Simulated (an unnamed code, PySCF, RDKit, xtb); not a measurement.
# AlN2HF2: from the formula to a structure, part 2 of 2

Given the formula AlN2HF2 and nothing else, which arrangement of the atoms is the most stable in the gas at 298.15 K, and what are its properties?

xtb, the unnamed code and PySCF; isolated molecules. Earlier steps stand in the parts before.

## Step 12: The ranking

Energies in kcal/mol from c091a; G adds the thermal terms to the CCSD(T)/def2-SVP + MP2/def2-TZVPP - MP2/def2-SVP energy. The columns left of the relaxed level are at the tight-binding geometries.

| label | SMILES | spin | GFN2-xTB | HF/STO-3G | r2SCAN-D4/def2-SVP | r2SCAN-D4/def2-SVP, relaxed | HF/def2-SVP | MP2/def2-SVP | CCSD(T)/def2-SVP + MP2/def2-TZVPP - MP2/def2-SVP | G | share at equilibrium | T1 |
| --- | --- | --- | --- | --- | --- | --- | --- | --- | --- | --- | --- | --- |
| c091a | N#[N+][AlH-]([F])[F] | singlet | 0.0 | 0.0 | 0.0 | 0.0 | 0.0 | 0.0 | 0.0 | 0.0 | 100.0 % | 0.013 |
| c891 | [F][Al-]1([F])[N]=[NH+]1 | singlet | 30.3 | 16.8 | 28.0 | 32.4 | 45.1 | 47.9 | 40.0 | 44.7 | < 0.1 % | 0.016 |
| c935a | N=[N][Al]([F])[F] | singlet | 26.3 | 28.5 | 41.3 | 43.4 | 56.6 | 59.4 | 50.8 | 54.1 | < 0.1 % | 0.015 |

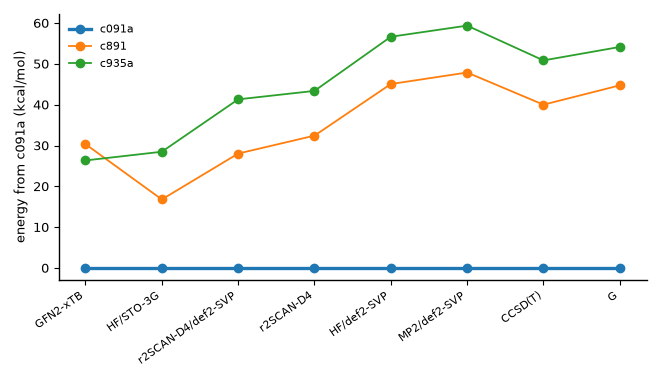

The finalists at each level, measured from c091a.

Lowest found: c091a, `N#[N+][AlH-]([F])[F]`, a singlet of point group Cs. Bond lengths: Al1–F2 1.665 Å, Al1–F3 1.665 Å, Al1–N5 2.242 Å, N4–N5 1.101 Å, Al1–H6 1.567 Å. Angles: F2–Al1–F3 116.7°, F2–Al1–N5 91.4°, F3–Al1–N5 91.5°, Al1–N5–N4 176.3°, F2–Al1–H6 120.6°, F3–Al1–H6 120.6°, N5–Al1–H6 101.2°.

```xyz
6

Al    0.2461    1.1495   -0.0236
F     1.7485    1.7457   -0.4243
F     0.1458    0.2493    1.3739
N     0.8107   -1.6101   -1.8204
N     0.5861   -0.6925   -1.2550
H    -1.0464    1.7292   -0.6932
```

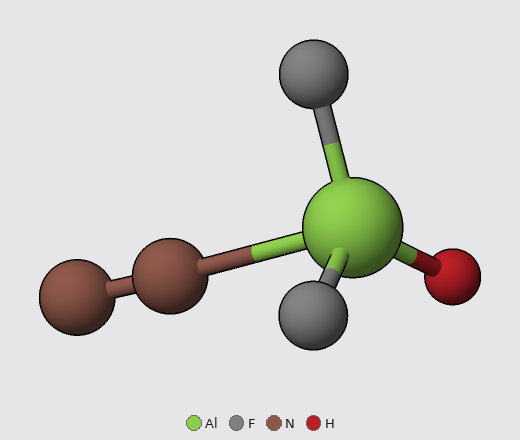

The lowest structure found, seen from a chosen angle (aluminium green, fluorine grey, nitrogen brown, hydrogen red).

## Step 13: Density, orbitals and dipole (PBE0/def2-TZVPD)

Input file input.yaml:

```yaml
crystal:
  periodic: [false, false, false]
  atoms:
    - {symbol: Al, position_ang: [0.246101, 1.149480, -0.023635]}
    - {symbol: F, position_ang: [1.748525, 1.745748, -0.424273]}
    - {symbol: F, position_ang: [0.145804, 0.249314, 1.373878]}
    - {symbol: N, position_ang: [0.810741, -1.610143, -1.820379]}
    - {symbol: N, position_ang: [0.586080, -0.692495, -1.254997]}
    - {symbol: H, position_ang: [-1.046417, 1.729214, -0.693225]}
basis:
  gaussian:
    orbitals: def2-TZVPD
hamiltonian:
  xc: {name: PBE0}
output: {forces: true, orbitals: {seedname: orbitals}}
```

On the command line:

```console
$ dft run input.yaml --threads 1 --pin off --max-ram 2610MiB --events-out events.jsonl --progress --plain --runs-dir runs
```

Standard output, shortened:

```text
Warning: RAYON_NUM_THREADS=1 ignored (pool sized by the plan → 1); use --threads N
Functional definition: PBE0
  name "PBE0"
[...]
1097 factors; their error is unknown
[...]
mean field -15023.69064615 eV, -552.1104478229 hartree, gradient 2.3e-5 eV, S^2 0.000000; 0 other end points of the search recorded, 0 dependent functions left out
[...]
reference -15023.69068760 eV, -552.1104493459 hartree; 23, 23 occupied and 183, 183 virtual orbitals, 1097 factors
Total energy: -15023.69068760 eV, -552.1104493459 hartree
Atom 0 at     0.246101     1.149480    -0.023635 Å, force     0.331290    -0.075203     0.233751 eV/Å
Atom 1 at     1.748525     1.745748    -0.424273 Å, force    -0.392724    -0.124052     0.103209 eV/Å
Atom 2 at     0.145804     0.249314     1.373878 Å, force     0.006275     0.248528    -0.345525 eV/Å
Atom 3 at     0.810741    -1.610143    -1.820379 Å, force    -0.455700     1.804068     1.099301 eV/Å
Atom 4 at     0.586080    -0.692495    -1.254997 Å, force     0.461938    -1.842326    -1.125214 eV/Å
Atom 5 at    -1.046417     1.729214    -0.693225 Å, force     0.048922    -0.011014     0.034478 eV/Å
Dipole moment:    -0.177219    -0.322859    -0.426983 e Å
```

Run time: 17 s. Hardware: 1 thread of Intel Xeon at 2.50GHz (Skylake/Cascade Lake), shared host; peak memory 0.45 GiB.

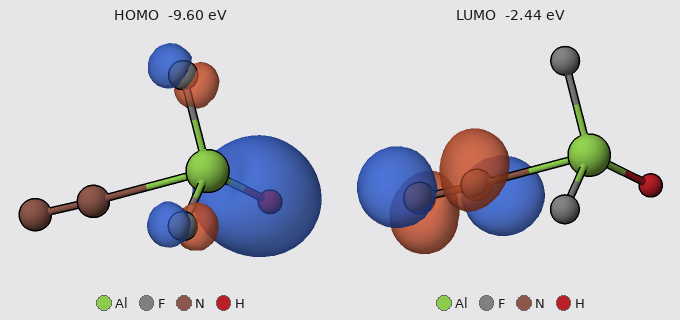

Frontier orbitals of this run, surfaces at ±0.2 Å^-3/2.

## Step 14: Frequencies after a tight-binding relaxation (GFN2-xTB)

Input file start.xyz:

```xyz
6
c091a
Al     0.246101     1.149480    -0.023635
F      1.748525     1.745748    -0.424273
F      0.145804     0.249314     1.373878
N      0.810741    -1.610143    -1.820379
N      0.586080    -0.692495    -1.254997
H     -1.046417     1.729214    -0.693225
```

On the command line:

```console
$ xtb start.xyz --gfn 2 --ohess tight
```

Standard output, shortened:

```text
* xtb version 6.7.1
[...]
          :  # basis functions                  27          :
[...]
          :  # electrons                        28          :
[...]
          :  Hamiltonian                  GFN2-xTB          :
[...]
          :  net charge                          0          :
          :  unpaired electrons                  0          :
[...]
   *** convergence criteria satisfied after 12 iterations ***
[...]
   *** GEOMETRY OPTIMIZATION CONVERGED AFTER 22 ITERATIONS ***
[...]
   *** convergence criteria satisfied after 3 iterations ***
[...]
         ::                     SUMMARY                     ::
         :::::::::::::::::::::::::::::::::::::::::::::::::::::
         :: total energy             -17.016849813073 Eh    ::
         :: gradient norm              0.000557915702 Eh/a0 ::
         :: HOMO-LUMO gap              1.784851128224 eV    ::
         ::.................................................::
         :: SCC energy               -17.145733486006 Eh    ::
         :: -> isotropic ES            0.071404621057 Eh    ::
         :: -> anisotropic ES          0.000151446837 Eh    ::
         :: -> anisotropic XC          0.024413160414 Eh    ::
         :: -> dispersion             -0.002645863029 Eh    ::
         :: repulsion energy           0.128883672932 Eh    ::
         :: add. restraining           0.000000000000 Eh    ::
         :: total charge              -0.000000000000 e     ::
         :::::::::::::::::::::::::::::::::::::::::::::::::::::
[...]
        14        2.0000           -0.4392198             -11.9518 (HOMO)
        15                         -0.3736278             -10.1669 (LUMO)
[...]
     #   Z          covCN         q      C6AA      α(0)
     1  13 Al       2.989     0.419    92.267    19.575
     2   9 F        0.672    -0.279    12.107     4.108
     3   9 F        0.672    -0.279    12.107     4.107
     4   7 N        0.984     0.105    19.118     6.289
     5   7 N        1.733     0.148    19.296     6.500
     6   1 H        0.889    -0.114     6.090     3.862
[...]
          | TOTAL ENERGY              -17.016849813073 Eh   |
          | TOTAL ENTHALPY            -16.990229579454 Eh   |
          | TOTAL FREE ENERGY         -17.029755496817 Eh   |
          | GRADIENT NORM               0.000557912604 Eh/α |
[...]
```

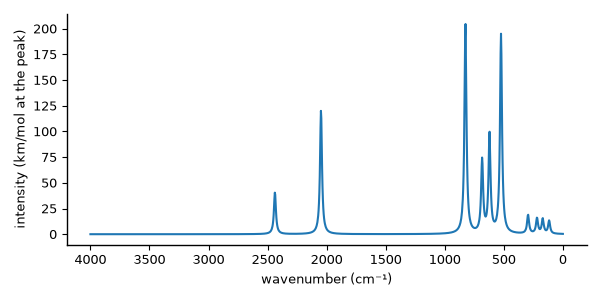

Harmonic infrared spectrum, unscaled, lines broadened by 10 cm⁻¹.

## Step 15: Electronic excitations (TD-CAM-B3LYP/def2-SVPD)

An in-house driver calls PySCF's response routines at TD-CAM-B3LYP/def2-SVPD; it has no typed input.

Standard output:

```text
coarse grid: 6544 points
cycle   1  E = -551.8177506543  dE =  1.217e-01  |g| = 8.206e-01  |ddm| = 2.934e+00
cycle   2  E = -551.7284090026  dE =  8.934e-02  |g| = 1.179e+00  |ddm| = 1.389e+00
cycle   3  E = -551.9474441142  dE = -2.190e-01  |g| = 6.302e-02  |ddm| = 7.093e-01
cycle   4  E = -551.9480045433  dE = -5.604e-04  |g| = 4.263e-02  |ddm| = 1.035e-01
cycle   5  E = -551.9482612056  dE = -2.567e-04  |g| = 2.376e-02  |ddm| = 3.930e-02
cycle   6  E = -551.9483705937  dE = -1.094e-04  |g| = 1.005e-03  |ddm| = 1.709e-02
cycle   7  E = -551.9483709981  dE = -4.044e-07  |g| = 2.499e-04  |ddm| = 2.215e-03
final grid: 62456 points
cycle   8  E = -552.0167773505  dE = -1.160e-05  |g| = 2.373e-03  |ddm| = 1.925e-02
cycle   9  E = -552.0167769770  dE =  3.735e-07  |g| = 2.940e-03  |ddm| = 2.967e-03
cycle  10  E = -552.0167782855  dE = -1.309e-06  |g| = 1.819e-04  |ddm| = 1.652e-03
cycle  11  E = -552.0167782891  dE = -3.579e-09  |g| = 1.399e-04  |ddm| = 2.860e-04
cycle  12  E = -552.0167782923  dE = -3.208e-09  |g| = 5.960e-05  |ddm| = 1.194e-04
cycle  13  E = -552.0167782930  dE = -6.862e-10  |g| = 4.260e-06  |ddm| = 4.504e-05
converged SCF energy = -552.0167782930

Static polarisability (au): isotropic 35.857, principal 32.223 32.950 42.397

Singlet excitations
state   eV       nm        f      main configurations
  1   6.8979    179.7   0.03331   H->L 0.98
  2   6.9300    178.9   0.00747   H->L+1 0.99
  3   8.5359    145.3   0.00199   H-1->L 0.88
  4   8.5769    144.6   0.00332   H-1->L+1 0.87
  5   8.6299    143.7   0.00063   H-2->L 0.78, H-8->L 0.09
  6   8.6785    142.9   0.06823   H->L+2 0.44, H->L+3 0.22, H-2->L+1 0.12
  7   8.7297    142.0   0.00396   H-3->L 0.67, H-2->L+1 0.21
  8   8.7564    141.6   0.00162   H-3->L+1 0.77

Triplet excitations (Tamm-Dancoff, eV): 6.5858 6.7604 7.2862
```

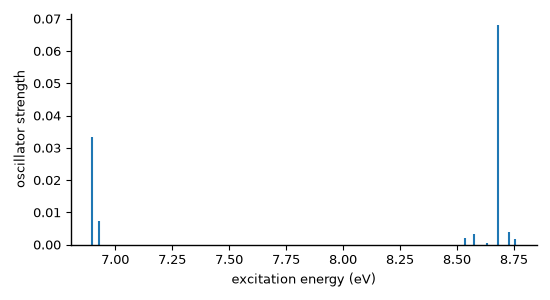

Vertical excitations as sticks.

The roots found:

| excited state | energy (eV) | strength |
| --- | --- | --- |
| 1 | 6.898 | 0.0333 |
| 2 | 6.930 | 0.0075 |
| 3 | 8.536 | 0.0020 |
| 4 | 8.577 | 0.0033 |
| 5 | 8.630 | 0.0006 |
| 6 | 8.678 | 0.0682 |
| 7 | 8.730 | 0.0040 |
| 8 | 8.756 | 0.0016 |

## Step 16: NMR shieldings (GIAO PBE0/pcSseg-1)

An in-house driver calls PySCF's response routines at GIAO PBE0/pcSseg-1; it has no typed input.

Standard output:

```text
coarse grid: 6544 points
cycle   1  E = -551.7657963755  dE =  2.275e-01  |g| = 8.595e-01  |ddm| = 2.316e+00
cycle   2  E = -551.5701522538  dE =  1.956e-01  |g| = 1.442e+00  |ddm| = 1.323e+00
cycle   3  E = -551.8903159854  dE = -3.202e-01  |g| = 6.501e-02  |ddm| = 8.387e-01
cycle   4  E = -551.8901001295  dE =  2.159e-04  |g| = 7.534e-02  |ddm| = 6.980e-02
cycle   5  E = -551.8910894901  dE = -9.894e-04  |g| = 2.234e-02  |ddm| = 4.084e-02
cycle   6  E = -551.8911844057  dE = -9.492e-05  |g| = 1.246e-03  |ddm| = 1.126e-02
cycle   7  E = -551.8911847635  dE = -3.577e-07  |g| = 2.522e-04  |ddm| = 1.275e-03
final grid: 62456 points
cycle   8  E = -551.9276985150  dE = -2.802e-05  |g| = 2.713e-03  |ddm| = 1.264e-02
cycle   9  E = -551.9276993132  dE = -7.982e-07  |g| = 1.931e-03  |ddm| = 3.310e-03
cycle  10  E = -551.9277000111  dE = -6.980e-07  |g| = 5.349e-04  |ddm| = 1.373e-03
cycle  11  E = -551.9277000456  dE = -3.450e-08  |g| = 2.266e-04  |ddm| = 3.383e-04
cycle  12  E = -551.9277000530  dE = -7.352e-09  |g| = 1.114e-04  |ddm| = 1.314e-04
cycle  13  E = -551.9277000551  dE = -2.145e-09  |g| = 7.844e-06  |ddm| = 5.311e-05
cycle  14  E = -551.9277000551  dE = -1.262e-11  |g| = 1.802e-06  |ddm| = 4.594e-06
converged SCF energy = -551.9277000551

GIAO shielding tensors (ppm)
atom      isotropic    diamagn.    paramagn.     s11        s22        s33       span
  0 Al     484.387     791.404    -307.017    406.962    495.665    550.535    143.573
  1 F      345.618     468.495    -122.878    282.244    324.848    429.761    147.517
  2 F      345.660     470.200    -124.540    282.275    324.878    429.826    147.552
  3 N      -96.618     321.621    -418.240   -307.440   -306.108    323.693    631.133
  4 N      -58.140     329.624    -387.764   -261.022   -259.269    345.870    606.893
  5 H       27.459      27.725      -0.266     24.656     24.710     33.012      8.356
```

Isotropic shieldings, averaged over atoms that the bond graph makes equivalent (absolute, not shifts):

| atoms | shielding (ppm) |
| --- | --- |
| Al1 | 484.4 |
| F2, F3 | 345.6 |
| N4 | -96.6 |
| N5 | -58.1 |
| H6 | 27.46 |

## Step 17: The cation at the same geometry (PBE0/def2-TZVPD)

input.yaml: that of step 13 with these lines changed.

```diff
@@ -12,4 +12,7 @@
     orbitals: def2-TZVPD
+total_charge: 1
+magnetization:
+  spin_polarized: true
+  initial_magnetization: 1
 hamiltonian:
   xc: {name: PBE0}
-output: {forces: true, orbitals: {seedname: orbitals}}
```

On the command line:

```console
$ dft run input.yaml --threads 1 --pin off --max-ram 2610MiB --events-out events.jsonl --progress --plain --runs-dir runs
```

Standard output:

```text
Warning: RAYON_NUM_THREADS=1 ignored (pool sized by the plan → 1); use --threads N
[... 2 set-up lines as earlier in the session ...]
  parameter a = 0.25
  parameter kappa = 0.804
  parameter beta = 0.06672455060314922
  exchange = (1 - a)*pbe_x(kappa = kappa, mu = beta*pi^2/3) + a*exact_x
  correlation = pbe_c(beta = beta)
1097 factors; their error is unknown
mean field evaluation 1: about -14997.2440 eV, gradient 6.7e1 eV
mean field evaluation 2: about -14925.5234 eV, gradient 1.6e2 eV
mean field evaluation 4: about -15011.0219 eV, gradient 9.7e0 eV
mean field evaluation 8: about -15011.3658 eV, gradient 3.6e-1 eV
mean field evaluation 16: about -15011.4092 eV, gradient 1.4e-3 eV
mean field evaluation 32: about -15011.3570 eV, gradient 2.8e0 eV
mean field -15011.40915880 eV, -551.6591114874 hartree, gradient 2.8e-5 eV, S^2 0.758987; 4 other end points of the search recorded, 0 dependent functions left out
reference -15011.40919548 eV, -551.6591128353 hartree; 23, 22 occupied and 183, 184 virtual orbitals, 1097 factors
Total energy: -15011.40919548 eV, -551.6591128353 hartree
```

Run time: 41 s. Hardware: 1 thread of Intel Xeon at 2.50GHz (Skylake/Cascade Lake), shared host; peak memory 0.54 GiB.

Difference from the parent: 12.28 eV.

## Step 18: The anion at the same geometry (PBE0/def2-TZVPD)

Input file input.yaml:

```yaml
crystal:
  periodic: [false, false, false]
  atoms:
    - {symbol: Al, position_ang: [0.246101, 1.149480, -0.023635]}
    - {symbol: F, position_ang: [1.748525, 1.745748, -0.424273]}
    - {symbol: F, position_ang: [0.145804, 0.249314, 1.373878]}
    - {symbol: "N", position_ang: [0.810741, -1.610143, -1.820379]}
    - {symbol: "N", position_ang: [0.586080, -0.692495, -1.254997]}
    - {symbol: H, position_ang: [-1.046417, 1.729214, -0.693225]}
basis:
  gaussian: {orbitals: def2-TZVPD}
total_charge: -1
magnetization: {spin_polarized: true, initial_magnetization: 1}
hamiltonian: {xc: pbe0}
scf: {lower_state_search: off}
```

On the command line:

```console
$ dft run input.yaml --threads 1 --pin off --max-ram 2610MiB --events-out events.jsonl --progress --plain --runs-dir runs
```

Standard output, shortened:

```text
Warning: RAYON_NUM_THREADS=1 ignored (pool sized by the plan → 1); use --threads N
[... 2 set-up lines as earlier in the session ...]
[...]
1097 factors; their error is unknown
[...]
mean field -15023.68986431 eV, -552.1104190908 hartree, gradient 7.7e-6 eV, S^2 0.752536; 0 other end points of the search recorded, 0 dependent functions left out
reference -15023.68991657 eV, -552.1104210112 hartree; 24, 23 occupied and 182, 183 virtual orbitals, 1097 factors
Total energy: -15023.68991657 eV, -552.1104210112 hartree
Checks for a lower state left out: stability, starts, cluster_reference, orbital_swaps, neighbouring_geometries, increment
```

Wall time 20 s (1 thread of Intel Xeon at 2.50GHz (Skylake/Cascade Lake), shared host); peak memory 0.49 GiB.

Parent less the species with the added electron: 0.00 eV. The extra electron isn't bound at this geometry, so the number measures the basis, not the molecule.

## Step 19: The triplet at the same geometry (PBE0/def2-TZVPD)

Input file input.yaml:

```yaml
crystal:
  periodic: [false, false, false]
  atoms:
    - {symbol: Al, position_ang: [0.246101, 1.149480, -0.023635]}
    - {symbol: F, position_ang: [1.748525, 1.745748, -0.424273]}
    - {symbol: F, position_ang: [0.145804, 0.249314, 1.373878]}
    - {symbol: N, position_ang: [0.810741, -1.610143, -1.820379]}
    - {symbol: N, position_ang: [0.586080, -0.692495, -1.254997]}
    - {symbol: H, position_ang: [-1.046417, 1.729214, -0.693225]}
basis:
  gaussian:
    orbitals: def2-TZVPD
magnetization:
  spin_polarized: true
  initial_magnetization: 2
hamiltonian:
  xc: {name: PBE0}
```

On the command line:

```console
$ dft run input.yaml --threads 1 --pin off --max-ram 2610MiB --events-out events.jsonl --progress --plain --runs-dir runs
```

Standard output, shortened:

```text
Warning: RAYON_NUM_THREADS=1 ignored (pool sized by the plan → 1); use --threads N
[... 7 set-up lines as earlier in the session ...]
1097 factors; their error is unknown
mean field evaluation 1: about -15007.4984 eV, gradient 4.7e1 eV
mean field evaluation 2: about -14966.1482 eV, gradient 9.8e1 eV
mean field evaluation 4: about -15012.7128 eV, gradient 2.5e1 eV
mean field evaluation 8: about -15016.7447 eV, gradient 1.2e0 eV
mean field evaluation 16: about -15016.8691 eV, gradient 9.7e-6 eV
mean field -15016.86907117 eV, -551.8597595660 hartree, gradient 3.4e-6 eV, S^2 2.004462; 2 other end points of the search recorded, 0 dependent functions left out
reference -15016.86912207 eV, -551.8597614365 hartree; 24, 22 occupied and 182, 184 virtual orbitals, 1097 factors
Total energy: -15016.86912207 eV, -551.8597614365 hartree
```

Wall time 41 s (1 thread of Intel Xeon at 2.50GHz (Skylake/Cascade Lake), shared host); peak memory 0.55 GiB.

It lies 6.82 eV above the singlet.

## Step 20: Stability of the closed-shell solution (PBE0/def2-SVP)

Input file job.py:

```python
from pyscf import gto, dft

mol = gto.M(
    atom=[
    ('Al', (0.246101, 1.149480, -0.023635)),
    ('F', (1.748525, 1.745748, -0.424273)),
    ('F', (0.145804, 0.249314, 1.373878)),
    ('N', (0.810741, -1.610143, -1.820379)),
    ('N', (0.586080, -0.692495, -1.254997)),
    ('H', (-1.046417, 1.729214, -0.693225)),
],
    verbose=3,
    spin=0,
    basis='def2-svp',
    charge=0,
    max_memory=1860,
)

myscf = dft.RKS(mol, xc='pbe0')
myscf = myscf.density_fit(auxbasis='def2-universal-jkfit')
myscf.grids.level = 3
myscf.max_cycle = 100
myscf.kernel()
if not myscf.converged:
    myscf = myscf.newton().run(myscf.mo_coeff, myscf.mo_occ)

etot = myscf.e_tot
print(f'total energy: {etot:.8f} hartree')
mo_i, mo_e, stable_i, stable_e = myscf.stability(internal=True, external=True, return_status=True)
print('stable: internal', stable_i, 'external', stable_e)
```

On the command line:

```console
$ OMP_NUM_THREADS=1 python job.py
```

Standard output:

```text
converged SCF energy = -551.636741906846
total energy: -551.63674191 hartree
<class 'pyscf.df.df_jk.DFRKS'> wavefunction is stable in the internal stability analysis
<class 'pyscf.df.df_jk.DFRKS'> wavefunction is stable in the real -> complex stability analysis
<class 'pyscf.df.df_jk.DFRKS'> wavefunction is stable in the RHF/RKS -> UHF/UKS stability analysis
stable: internal True external True
```

## Step 21: Summary of results

What follows sums up all 2 parts.

```
                                                     quantity                                                                  value
                                       lowest structure found                                      N#[N+][AlH-]([F])[F], singlet, Cs
                                                next finalist           [F][Al-]1([F])[N]=[NH+]1, singlet, 44.7 kcal/mol higher in G
                    share at equilibrium, among the finalists                                                                100.0 %
                                                       funnel  8 starts, 6 minima at GFN2-xTB, 7 screening runs, 3 relaxed, 3 ranked
harmonic wavenumbers, lowest and highest (r2SCAN-D4/def2-SVP)                                                       58 and 2482 cm⁻¹
                          rotational constants, same geometry                                          0.1821, 0.09111, 0.06874 cm⁻¹
                              dipole moment (PBE0/def2-TZVPD)                                                                 2.71 D
                                HOMO energy (PBE0/def2-TZVPD)                                                               -9.60 eV
                                LUMO energy (PBE0/def2-TZVPD)                                                               -2.44 eV
                              HOMO–LUMO gap (PBE0/def2-TZVPD)                                                                7.15 eV
                   lowest excitation (TD-CAM-B3LYP/def2-SVPD)                                                    6.90 eV (f = 0.033)
                 strongest of the states computed, same level                                                    8.68 eV (f = 0.068)
          lowest triplet excitation, same level, Tamm-Dancoff                                                                6.59 eV
                                   vertical ionisation energy                                                               12.28 eV
                                   vertical electron affinity                      0.00 eV (unbound: the value depends on the basis)
                                vertical triplet less singlet                                                               +6.82 eV
```

What this shows: The lowest structure found is `N#[N+][AlH-]([F])[F]`. The margin of 44.7 kcal/mol over the next finalist is beyond the usual error of the last level; it says nothing of structures that weren't ranked. GFN2-xTB, HF/STO-3G, r2SCAN-D4/def2-SVP, r2SCAN-D4/def2-SVP, relaxed, HF/def2-SVP and MP2/def2-SVP already put its bonding pattern lowest among the structures in one piece. The search is not exhaustive (a finite list of starts, one conformer a finalist), so a lower isomer can't be ruled out. Patterns outside the rules of the enumeration were met only by chance.
